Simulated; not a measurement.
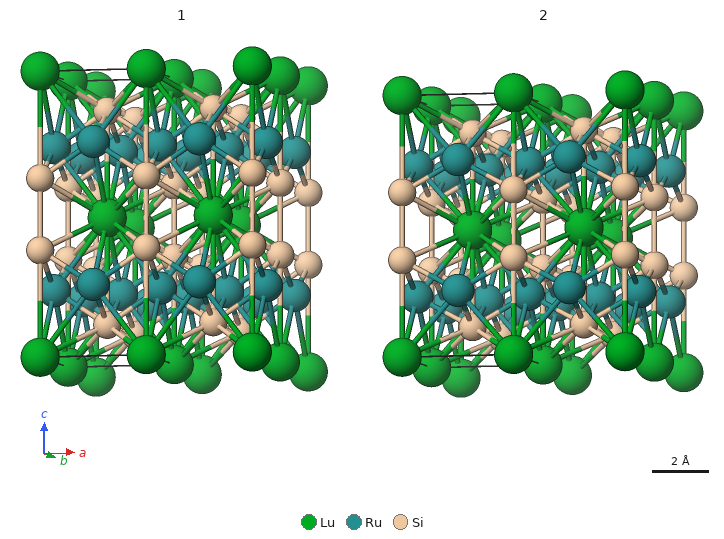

Two geometries of crystalline LuSi2Ru2 (built on the ThCr2Si2 type) (coarse preliminary run), drawn at one scale. One is the start of a relaxation, the other its converged end. The picture is a ball-and-stick view of the conventional cell (2 times the calculation's cell), repeated 2 × 2 × 1 with one cell outlined, seen from a free direction. Lengths and directions refer to the drawn axes.

The calculation used an electronic-structure code, DFT PBE, scalar-relativistic, plane waves, PAW. Settings: plane-wave cutoff 420 eV; k-point mesh 8 × 8 × 8; occupations gaussian; smearing width 0.05 eV; no spin polarisation; cell and atoms relaxed; force threshold 0.03 eV/Å; at most 60 steps.

### Which of the two is the end point?

Structure 2 is the relaxed one. The largest moves relative to the cell, 0.036 Å, are those of Si atoms. Lu and Ru stay in place. The drawn cell changes as follows: a = b 3.957 → 4.156 Å (+5.0 %), c 10.362 → 9.480 Å (−8.5 %); the volume changes by +0.9 %. Near-neighbour distances that change, for instance: Lu–Si 3.875 → 3.510 Å, Si–Si 2.611 → 2.461 Å, Ru–Ru 2.798 → 2.939 Å, Lu–Ru 3.259 → 3.152 Å. The space group stays I4/mmm (No. 139). After 5 accepted moves (6 points after the start) the energy has fallen by 0.414 eV per cell of the calculation. Largest force component: 0.55 eV/Å at the start, 0.00037 eV/Å at the end. Pressure: 3.19 GPa at the start and 0.02 GPa at the end. At 1 point the geometry stayed and the basis and grid were re-selected for the new cell (energy shift of 1.4 meV per cell of the calculation at most each time).

Timing: the PBE cell relaxation behind this (5 atoms in its input) took 25 s of wall time on 4 threads of Arm Neoverse V2, with a peak memory of 0.52 GiB. Launch command: `dft run input.yaml --threads 4 --pin off --max-ram 8192MiB --backend cpu --events-out ev --progress --plain --runs-dir out`. The host was shared, so the time is rough. The program was a development build.
